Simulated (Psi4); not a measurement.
# CH5P (SMILES C=[PH3]) at FNO-CCSD(T)/cc-pVDZ (occ tolerance 1e-05, sweep point 5)

What is the energy change on altering one bond length of CH5P at FNO-CCSD(T)/cc-pVDZ (occ tolerance 1e-05, sweep point 5)? Input form: a Python script.

The calculation is run with Psi4 1.11.

## (1) The molecule

CH5P has 7 atoms, charge 0, and is taken as a singlet. As SMILES, `C=[PH3]`. The shape is that of a GFN2-xTB optimisation.

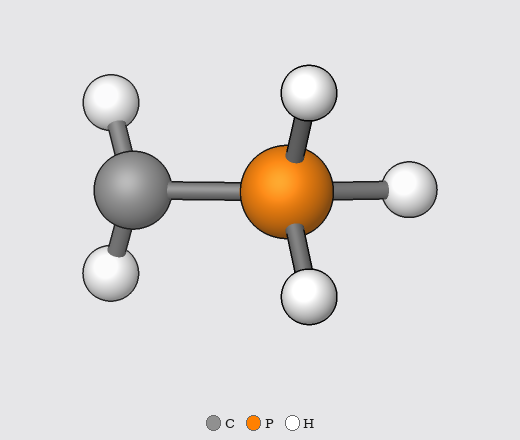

Viewed from a chosen angle; carbon grey, phosphorus orange, hydrogen white.

## (2) The energy at FNO-CCSD(T)/cc-pVDZ (occ tolerance 1e-05, sweep point 5)

File job.py:

```python
import psi4

psi4.set_memory(1600000000)
psi4.set_num_threads(1)
psi4.core.set_output_file('ch5p.out', False)

mol = psi4.geometry("""
C     -0.53229805    -1.98485494     0.65809712
P      0.28175817     1.00130918    -0.14624590
H      0.79729435    -3.34489083    -0.12353140
H     -2.46040452    -2.39808135     0.07528669
H      0.56194786     2.44951969    -2.40229544
H     -1.26881881     2.69782971     1.08700826
H      2.62052101     1.57918743     0.85171846
units au
symmetry c1
""")

psi4.set_options({
    'basis': 'cc-pVDZ',
    'puream': True,
    'scf_type': 'pk',
    'num_frozen_docc': 6,
    'occ_tolerance': 1e-05,
})

e_tot, wfn = psi4.energy('fno-ccsd(t)', molecule=mol, return_wfn=True)
print('E =', round(e_tot, 9))
```

Started as:

```console
$ python job.py
```

ch5p.out, cut to the lines that bear on the results:

```text
[...]
  Running in c1 symmetry.
[...]
  Nuclear repulsion =   63.567223253434804
[...]
  Multiplicity = 1
[...]
  Nalpha       = 13
  Nbeta        = 13
[...]
    Number of basis functions: 57
[...]
   @RHF iter   1:  -381.29303216030712   -1.05202e-01   7.23541e-03 DIIS/ADIIS
[...]
   @RHF iter  11:  -381.41381066221658   -1.87583e-12   4.18893e-09 DIIS
[...]
    Orbital Energies [Eh]
    ---------------------
    Doubly Occupied:
       1A    -80.007702     2A    -11.181039     3A     -7.546785
       4A     -5.442904     5A     -5.442052     6A     -5.441485
       7A     -0.979101     8A     -0.811134     9A     -0.598665
      10A     -0.567336    11A     -0.505638    12A     -0.505556
      13A     -0.297248
[...]
  @RHF Final Energy:  -381.41381066221658
   => Energetics <=
    Nuclear Repulsion Energy =             63.5672232534348041
    One-Electron Energy =                -651.3087801303846618
    Two-Electron Energy =                 206.3277462147332812
    Total Energy =                       -381.4138106622165765
[...]
 Multipole Moments:
 ------------------------------------------------------------------------------------
     Multipole            Electronic (a.u.)      Nuclear  (a.u.)        Total (a.u.)
 ------------------------------------------------------------------------------------
 L = 1.  Multiply by 2.5417464519 to convert [e a0] to [Debye]
 Dipole X            :          0.3514428           -0.1205176            0.2309252
 Dipole Y            :          1.2550108           -0.3395320            0.9154788
 Dipole Z            :         -0.2567638           -0.3011004           -0.5578641
 Magnitude           :                                                    1.0966495
[...]
      * MP2 total energy:                   -381.695370000650
[...]
      * MP2 total energy:                   -381.695370000650
[...]
      * MP3 total energy:                   -381.727454302460
[...]
      * CCSD total energy:                  -381.733064356700
[...]
      * CCSD(T) total energy                -381.742770991399
[...]
```

Standard output:

```text
E = -381.742770991
```

It took 4.8 s on 1 thread of Intel Xeon 6975P-C (Granite Rapids), shared host; peak memory 0.28 GiB.

## (3) The distorted shape, same level

File run.py:

```python
import psi4

psi4.set_memory(1600000000)
psi4.set_num_threads(1)
psi4.set_output_file('ch5p.out', False)

molecule = psi4.geometry("""
0 1
C     -0.67239857    -2.70898476     1.78616157
P      0.14165765     0.27717936     0.98181855
H      0.65719383    -4.06902065     1.00453305
H     -2.60050503    -3.12221117     1.20335114
H      0.56194786     2.44951969    -2.40229544
H     -1.40891933     1.97369988     2.21507271
H      2.48042050     0.85505761     1.97978291
units au
symmetry c1
""")

psi4.set_options(dict(basis='cc-pVDZ', puream=True, scf_type='pk', num_frozen_docc=6, occ_tolerance=1e-05))

E = psi4.energy("fno-ccsd(t)", molecule=molecule)
print(f'total energy {E:.8f} hartree = {E * 27.211386:.5f} eV')
```

Started as:

```console
$ python run.py
```

ch5p.out, cut to the lines that bear on the results:

```text
[...]
  Running in c1 symmetry.
[...]
  Nuclear repulsion =   61.349578169019011
[...]
  Multiplicity = 1
[...]
  Nalpha       = 13
  Nbeta        = 13
[...]
    Number of basis functions: 57
[...]
   @RHF iter   1:  -381.22183446250415   -3.03666e-01   6.96476e-03 ADIIS/DIIS
[...]
   @RHF iter  12:  -381.34479267899314   -5.85487e-12   5.60119e-09 DIIS
[...]
    Orbital Energies [Eh]
    ---------------------
    Doubly Occupied:
       1A    -80.033481     2A    -11.230496     3A     -7.568990
       4A     -5.464409     5A     -5.463570     6A     -5.463397
       7A     -0.996449     8A     -0.808741     9A     -0.618288
      10A     -0.536503    11A     -0.532993    12A     -0.460700
      13A     -0.298434
[...]
  @RHF Final Energy:  -381.34479267899314
   => Energetics <=
    Nuclear Repulsion Energy =             61.3495781690190114
    One-Electron Energy =                -646.4358405701175343
    Two-Electron Energy =                 203.7414697221054496
    Total Energy =                       -381.3447926789931444
[...]
 Multipole Moments:
 ------------------------------------------------------------------------------------
     Multipole            Electronic (a.u.)      Nuclear  (a.u.)        Total (a.u.)
 ------------------------------------------------------------------------------------
 L = 1.  Multiply by 2.5417464519 to convert [e a0] to [Debye]
 Dipole X            :          0.1082836           -0.0568781            0.0514055
 Dipole Y            :          0.1161375           -0.0106024            0.1055352
 Dipole Z            :          1.1500194           -0.8135138            0.3365056
 Magnitude           :                                                    0.3563933
[...]
      * MP2 total energy:                   -381.638996168942
[...]
      * MP2 total energy:                   -381.638996168942
[...]
      * MP3 total energy:                   -381.671954038166
[...]
      * CCSD total energy:                  -381.681650383309
[...]
      * CCSD(T) total energy                -381.696299626964
[...]
```

Standard output:

```text
total energy -381.69629963 hartree = -10386.48534 eV
```

It took 5.1 s on 1 thread of Intel Xeon 6975P-C (Granite Rapids), shared host; peak memory 0.31 GiB.

## (4) What came out

At FNO-CCSD(T)/cc-pVDZ (occ tolerance 1e-05, sweep point 5), 6 core orbitals frozen:

| quantity | value |
| --- | --- |
| first shape: total energy | -381.74277 Eh |
| first shape: HOMO energy (Hartree–Fock orbitals) | -8.09 eV |
| first shape: LUMO energy (Hartree–Fock orbitals) | 4.40 eV |
| first shape: HOMO–LUMO gap (Hartree–Fock orbitals) | 12.49 eV |
| first shape: correlation energy (6 core orbitals frozen) | -329.0 mEh |
| first shape: (T) correction | -9.71 mEh |
| first shape: T1 diagnostic | 0.013 |
| distorted shape: total energy | -381.69630 Eh |
| distorted shape: HOMO energy (Hartree–Fock orbitals) | -8.12 eV |
| distorted shape: LUMO energy (Hartree–Fock orbitals) | 1.54 eV |
| distorted shape: HOMO–LUMO gap (Hartree–Fock orbitals) | 9.66 eV |
| distorted shape: correlation energy (6 core orbitals frozen) | -351.5 mEh |
| distorted shape: (T) correction | -14.65 mEh |
| distorted shape: T1 diagnostic | 0.022 |
| energy change with the P2–H5 bond stretched from 1.426 to 2.140 Å | 1.265 eV |

In words: One bond (distorted shape) is far stretched, which a spin-restricted single reference describes badly; perturbation theory on it can break down and give far too much correlation. With the P2–H5 bond stretched from 1.426 to 2.140 Å the energy rises by 1.26 eV (122 kJ/mol). The first shape isn't relaxed at this level, so the change isn't measured from a minimum. A restricted reference can't describe the breaking bond well at this length. The triples (first shape) make up 3.0 % of the correlation energy. The T1 diagnostic (distorted shape) of 0.022 is above the customary mark for such species, so a single reference may not serve. The triples (distorted shape) make up 4.2 % of the correlation energy.
